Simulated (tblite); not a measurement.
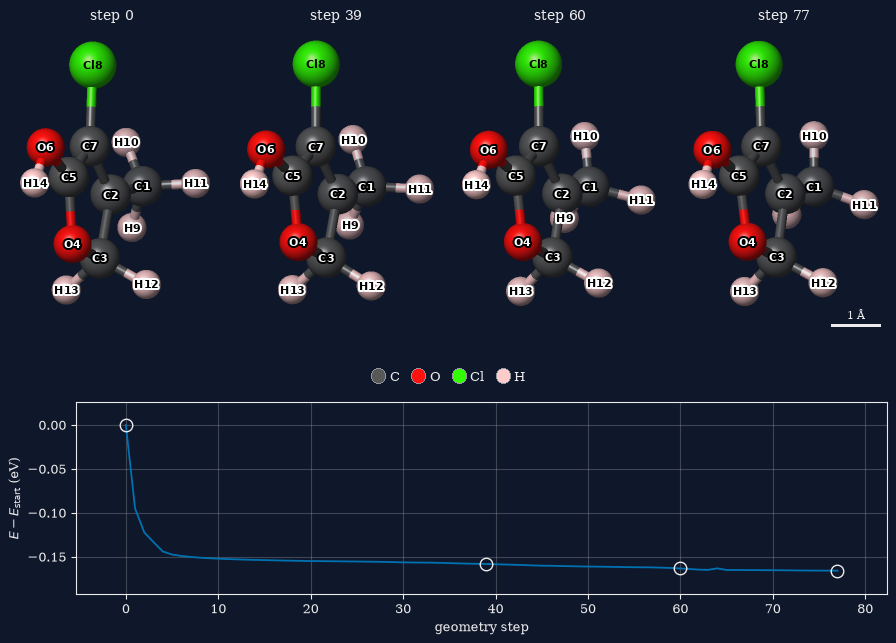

Frames of a relaxation of C5H6ClO2 (multiplicity 2), marked on the history of the run. A ball-and-stick model, seen from a free direction.

Theory: GFN2-xTB geometry optimisation, gas phase (tblite). 

**Describe the path.**

After 77 geometry steps the energy has fallen by 0.166 eV. H11 moves most after the best rigid fit: 0.47 Å. By element the largest moves are H 0.47 Å, Cl 0.13 Å, O 0.12 Å, C 0.11 Å. Some distances before and after: C5–C7 1.337 → 1.381 Å, C2–C7 1.423 → 1.388 Å, C5–O6 1.362 → 1.338 Å, C1–C2 1.458 → 1.479 Å. Among the angles between lasting bonds that change: O6–C5–C7 124.9° → 130.3°, O4–C5–C7 115.7° → 111.4°, C5–O6–H14 104.5° → 108.5°. Groups turn about C1–C2 by about 30°. The run took 0.48 s on 1 thread of Arm Neoverse V1, with other jobs on the host. From step 0 to 39: H11 moves most (0.17 Å), energy −0.158 eV. From step 39 to 60: H atoms move most (0.24 Å), energy −0.005 eV. From step 60 to 77: H10 moves most (0.12 Å), energy −0.003 eV.

| step | E − E(0), eV |
| --- | --- |
| 0 | 0.0000 |
| 1 | -0.0950 |
| 2 | -0.1223 |
| 3 | -0.1333 |
| 4 | -0.1439 |
| 5 | -0.1474 |
| 6 | -0.1490 |
| 7 | -0.1501 |
| 8 | -0.1510 |
| 9 | -0.1516 |
| 10 | -0.1521 |
| 14 | -0.1535 |
| 17 | -0.1542 |
| 21 | -0.1549 |
| 24 | -0.1552 |
| 28 | -0.1558 |
| 31 | -0.1564 |
| 35 | -0.1572 |
| 38 | -0.1580 |
| 42 | -0.1590 |
| 45 | -0.1601 |
| 49 | -0.1609 |
| 52 | -0.1613 |
| 56 | -0.1619 |
| 59 | -0.1627 |
| 63 | -0.1648 |
| 66 | -0.1650 |
| 70 | -0.1652 |
| 73 | -0.1655 |
| 77 | -0.1658 |
